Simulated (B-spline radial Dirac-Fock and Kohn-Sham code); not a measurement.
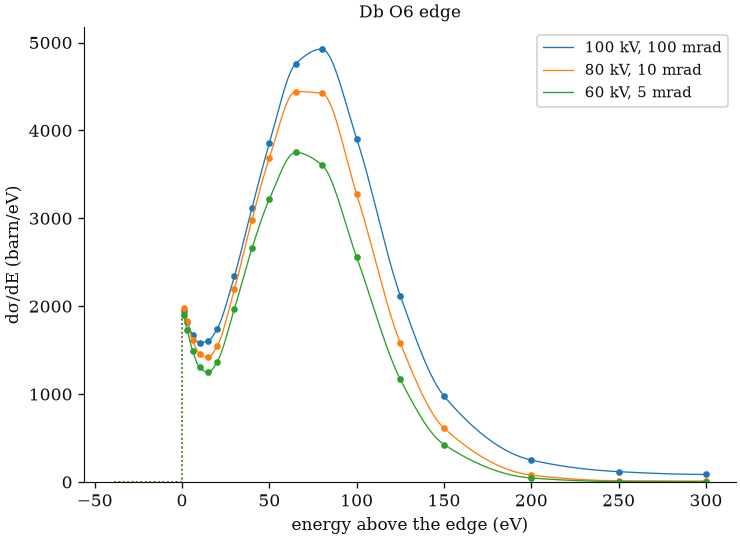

**Figure.** Energy-differential cross section of an inner-shell edge in electron energy loss, for the beam voltage and collection angle in the key. The figure is for atomic Db, O6 (5f5/2) edge at 32.5 eV (a computed orbital energy). Computed with a radial B-spline solver: the first Born approximation on oscillator strengths in a Dirac–Hartree–Slater potential with a Latter tail, continuum alone (no white lines or fine structure).

Summarise the result.

The spectrum shows a delayed maximum about 80 eV above the edge: 1900 b/eV just above threshold, 4900 b/eV at most and 86 b/eV 300 eV higher, for 100 kV, 100 mrad. Integrated over the first 100 eV that is 345000 b. For 80 kV, 10 mrad the peak is 4400 b/eV. For 60 kV, 5 mrad the peak is 3700 b/eV.
